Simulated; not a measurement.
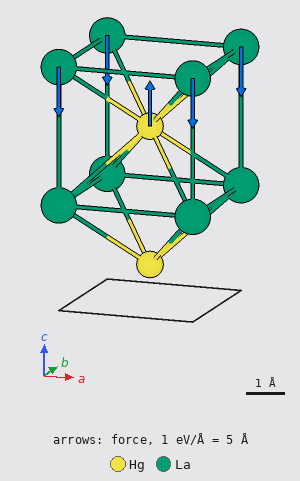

Starting geometry of a slab of composition LaHg (cut from the Pm-3m phase) with the computed forces as blue arrows. A ball-and-stick model of the cell of the calculation, outlined in the plane, without the vacuum, seen slightly off an axis.

The slab is the (1 0 0) face of LaHg. 2 atoms are held fixed.

These are results of DFT PBEsol, scalar-relativistic, plane waves, PAW, not measurements. Settings: plane-wave cutoff 420 eV; k-point mesh 8 × 8 × 1; occupations gaussian; smearing width 0.1 eV; no spin polarisation; dipole correction; atoms relaxed in a fixed cell; force threshold 0.03 eV/Å; at most 70 steps.

**Is this structure relaxed? If not, where do the atoms go?**

It isn't relaxed: the largest force vector, on a La atom, is 0.28 eV/Å. The atoms end up moving mostly along the starting forces (cosine between the two patterns 1.00). Over 3 geometry steps the energy falls by 31.1 meV per cell of the calculation. The largest force component goes from 0.28 to 0.012 eV/Å. A La atom moves most: 0.11 Å along the normal (−c). Largest moves by element: La 0.11 Å, Hg 0.09 Å. The cell doesn't change. Near-neighbour distances that change, for instance: Hg–La 3.323 → 3.211 Å, La–La 3.837 → 3.730 Å, Hg–La 3.323 → 3.378 Å.

The PBEsol relaxation behind this (4 atoms in its input) needed 87 s of wall time on 2 threads of Arm Neoverse N1, with a peak memory of 0.6 GiB. Launch command: `dft run input.yaml --threads 2 --pin off --max-ram 5632MiB --backend cpu --events-out ev --progress --plain --runs-dir out`. The host was shared, so the time is rough. The program was a development build.
